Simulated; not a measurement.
HN2Si (doublet)

The calculation's input:

```
crystal:
  periodic: [false, false, false]
  atoms:
    - {symbol: N, position_ang: [-1.740253, -1.722907, 0.882895]}
    - {symbol: N, position_ang: [-1.602007, -1.906354, 2.001107]}
    - {symbol: Si, position_ang: [-1.075581, -2.090500, 3.755538]}
    - {symbol: H, position_ang: [-2.496027, -2.621693, 4.025496]}
basis:
  gaussian:
    orbitals: def2-TZVPD
hamiltonian:
  xc: pbe0
output: {forces: true, orbitals: {seedname: orbitals}}
magnetization:
  spin_polarized: true
  initial_magnetization: 1
```

Command:

```sh
dft run input.yaml --threads 1 --pin off --max-ram 2610MiB --events-out events.jsonl --progress --plain --runs-dir runs
```

Geometry: PBE-D3(BJ)/def2-SVP.

These are results of an electronic-structure code, isolated molecule in a Gaussian basis; Kohn-Sham density functional theory, functional PBE0, not measurements.

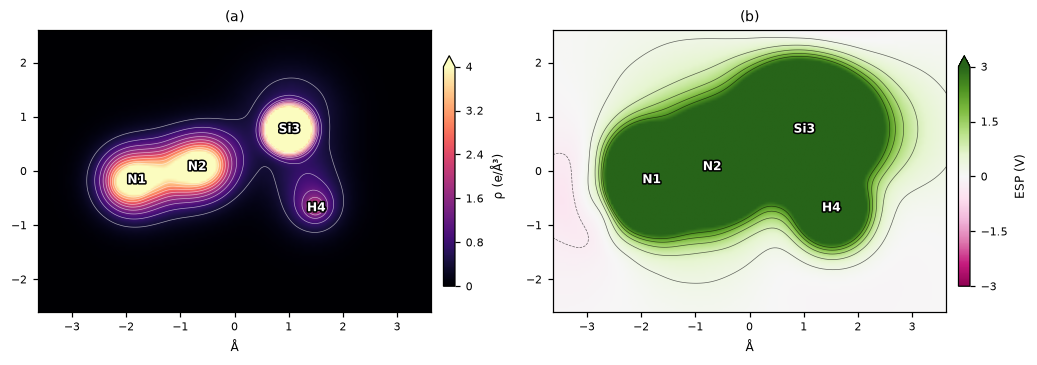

Figure 1. (a) electron density; (b) molecular electrostatic potential on the molecular plane.

> Interpret the plot.

The section cuts through N, Si and H sites. N–N (1.14 Å): the density is about 4.1 e/Å³ at the midpoint. Si–N (1.84 Å): ρ at the midpoint is about 0.74 e/Å³. Si–H (1.54 Å): ρ at the midpoint is about 0.74 e/Å³. In this plane, outside the dense part of the molecule, the potential is most negative (−0.4 V) near N1.

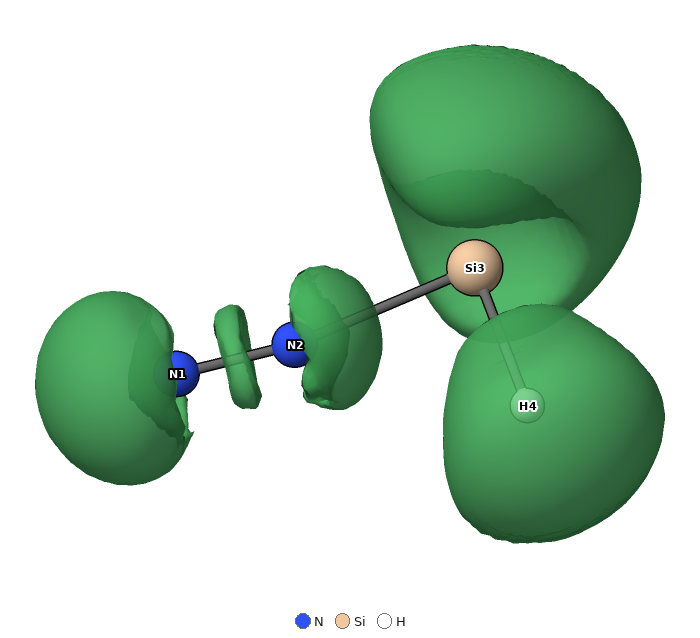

Figure 2. Isosurface of the ELF at 0.8 (green), seen at a tilt. Core shells and regions of very low density are left out.

> Identify the bonds, lone pairs and shells in this picture.

The surface consists of one region between bonded N–N atoms (shared pairs), one region between bonded N–Si atoms (shared pairs), one region around a hydrogen nucleus, one lobe on N, pointing away from the bonds (non-bonding electrons) and one lobe on Si, pointing away from the bonds (non-bonding electrons). Along the contacts the grid gives the following. N–N (1.14 Å): the ELF peaks at about 0.85 between the atoms (a short, multiple covalent bond). Si–N (1.84 Å): the ELF peaks at about 0.95 between the atoms; a polar covalent bond.

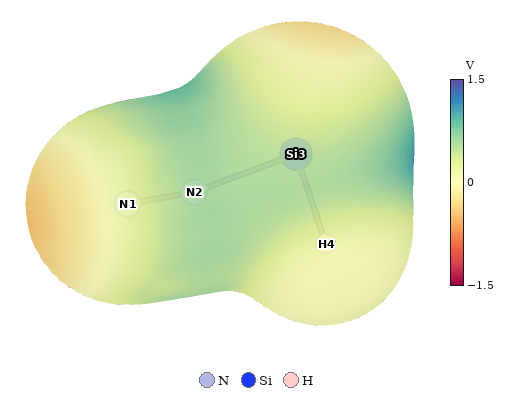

Figure 3. The molecular electrostatic potential painted on the density surface at 0.002 e/bohr³, seen at a tilt; the colour scale runs from red (negative) to blue (positive).

> Where is the surface potential most negative and most positive?

The most negative region (about −0.4 V) lies over N1, the most positive (about +1.1 V) over Si3.

> What dipole moment does the calculation give?

Its dipole moment is 0.24 D.

Run time: the run behind this (4 atoms in its input) took 3.9 s on one thread of Arm Neoverse V2. The host was shared, and the program was a development build.
